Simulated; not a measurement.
# PdS₂ (slab): what the fields show

The calculation's input:

```
crystal:
  lattice:
    - [3.5116056607, 0.0, 0.0]
    - [-1.7558028304, 3.0411397103, 0.0]
    - [0.0, 0.0, 22.5312377088]
  atoms:
    - { symbol: Pd, position: [0.0, 0.0, 0.2555478532] }
    - { symbol: S, position: [0.3333333333, 0.6666666667, 0.31137299] }
    - { symbol: S, position: [0.6666666667, 0.3333333333, 0.1997227164] }
    - { symbol: Pd, position: [0.1666666667, 0.6666666667, 0.513217624] }
    - { symbol: S, position: [0.5, 1.3333333333, 0.5690427607] }
    - { symbol: S, position: [0.8333333333, 1.0, 0.4573924872] }
basis:
  ecutwfc: 420
kpoints:
  mp_grid: { grid: [9, 9, 1] }
hamiltonian:
  xc: pbe
  dispersion: d3bj
scf:
  occupations: { method: gaussian, width: 0.05 }
output:
  forces: true
  eigenvalues: true
  write_density: true
  write_potential: true
  elf: true
  volumetric_format: npy
efield:
  axis: 3
  dipole_correction: true
  ramp_width: 0.04
```

Run with:

```sh
dft run input.yaml --threads 1 --pin off --max-ram 3072MiB --backend cpu --events-out ev --progress --plain --runs-dir out
```

All numbers below come from DFT PBE+D3(BJ), scalar-relativistic, plane waves, PAW.

Core electrons are frozen (PAW), and the valence fields are smoothed inside the atomic spheres.

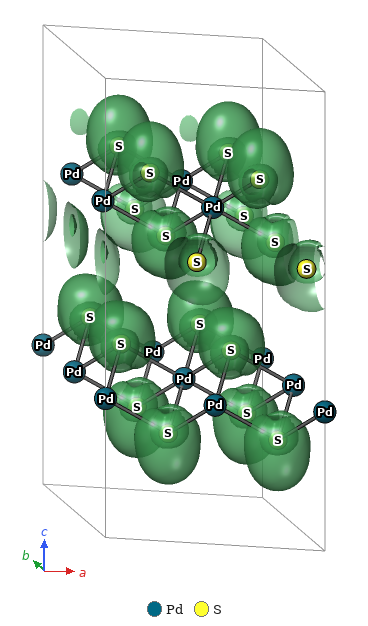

Figure 1. Isosurface of the electron localisation function at 0.75 (green), seen slightly off an axis. Core shells and regions of very low density are left out. Sticks mark near contacts.

### Where are the electrons localised?

The surface consists of four regions wrapped around S (the valence shell of each), counted in one cell of 6 atoms. Counts are for one cell; the picture repeats the cell along the surface.


Pd–S (2.39 Å): the ELF peaks at about 0.85 in the valence shell of S, 0.8 Å from its nucleus, and is about 0.45 at the midpoint.

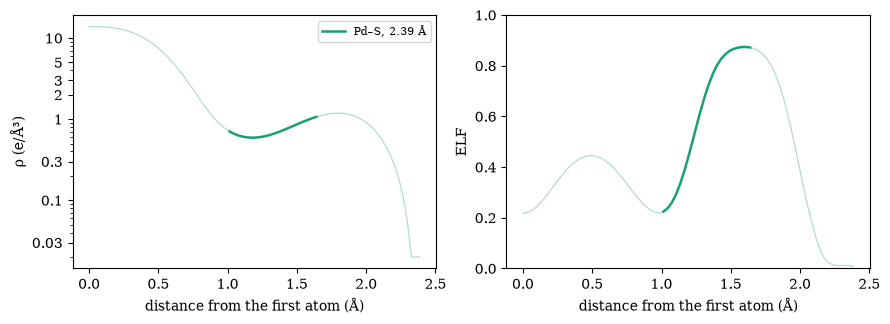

Figure 2. Valence pseudo-density and ELF along straight lines between neighbouring atoms. Thin, pale parts lie inside the atomic spheres.

### What can be read from the curves?

Pd–S (2.39 Å): ρ at the midpoint is about 0.59 e/Å³; the ELF peaks at about 0.85 in the valence shell of S, 0.8 Å from its nucleus, and is about 0.45 at the midpoint.

### Does the calculation make it a metal, or give it a gap?

It is gapped, with a Kohn–Sham gap of 0.91 eV on the k-point mesh, an upper bound to the gap of this method.

Timing: the PBE+D3(BJ) single point behind this (6 atoms in its input) took 17 s on one thread of AMD EPYC 9R45 (Zen 5), with a peak memory of 0.6 GiB. The host was shared with other jobs. The program was a development build.
